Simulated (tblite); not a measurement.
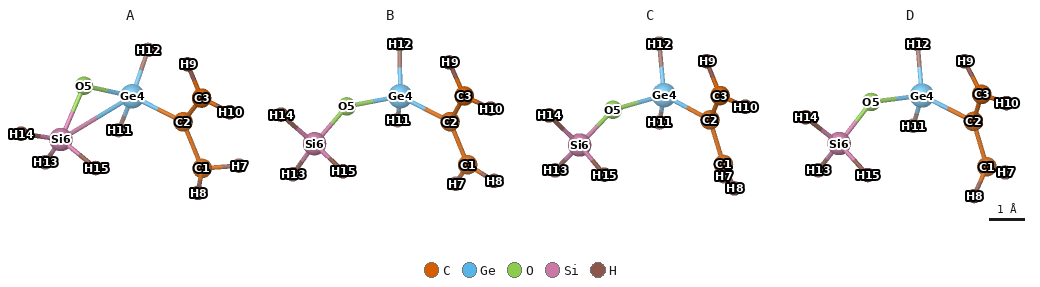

4 geometries from one relaxation of C$_{3}$H$_{9}$GeOSi (multiplicity 2), in shuffled order. A ball-and-stick model, seen at a tilt.

Method: tblite, GFN2-xTB geometry optimisation, gas phase. 

Put them in the order of the run, from the start to the converged end.

Answer. A, D, C, B. They are steps 0, 23, 33, 117, at +1.550 eV, +0.600 eV, +0.215 eV relative to the last. H7 moves most after the best rigid fit: 1.42 Å. Largest moves by element: H 1.42 Å, O 0.73 Å, Ge 0.24 Å, C 0.23 Å, Si 0.22 Å. Near-neighbour distances that change, for instance: Ge4–Si6 2.810 → 3.221 Å, C1–C2 1.500 → 1.375 Å, O5–Si6 1.722 → 1.621 Å, C2–Ge4 1.924 → 1.978 Å. Among the angles between lasting bonds that change: Ge4–O5–Si6 105.8° → 145.9°, C2–C1–H8 110.0° → 121.6°, C2–C1–H7 110.6° → 120.8°. Among other motions, groups turn about Ge4–O5 by about 30°, C2–Ge4 by about 20°, O5–Si6 by about 20°. Over 117 geometry steps the energy falls by 1.550 eV. The run took 1.3 s on 1 thread of Intel(R) Xeon(R) Platinum 8259CL CPU @ 2.50GHz, on a shared host.
